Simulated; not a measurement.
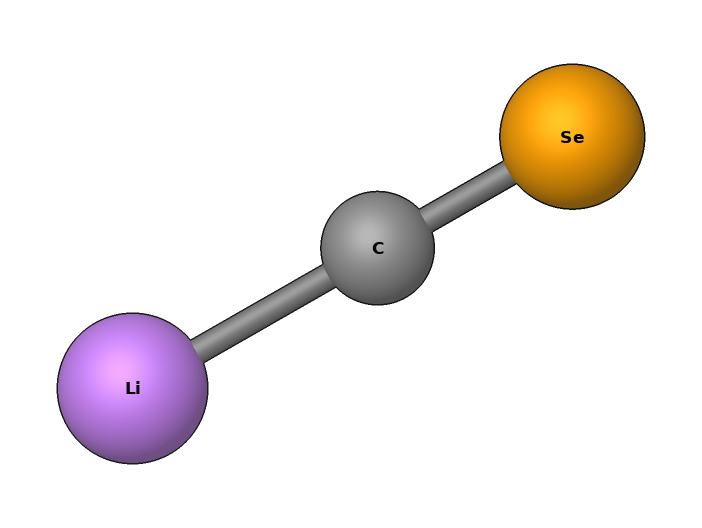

Ball-and-stick drawing of a structure.

Charge +1, singlet. The computed structure is the end point of a PBE0-D4/def2-TZVP optimisation. No frequency run is at hand to confirm it as a minimum.

Identify the structure.

The species is CLiSe⁺. Its SMILES string is `[Li][C+]=[Se]`. The point group is C∞v. All atoms lie on one line. Coordination: 1 C linear.

Time and hardware: the PBE0-D4/def2-TZVP relaxation behind this (3 atoms in its input) took 2.5 s of wall time on 2 threads of Intel Xeon 6975P-C. The host was shared, and the program was a development build.
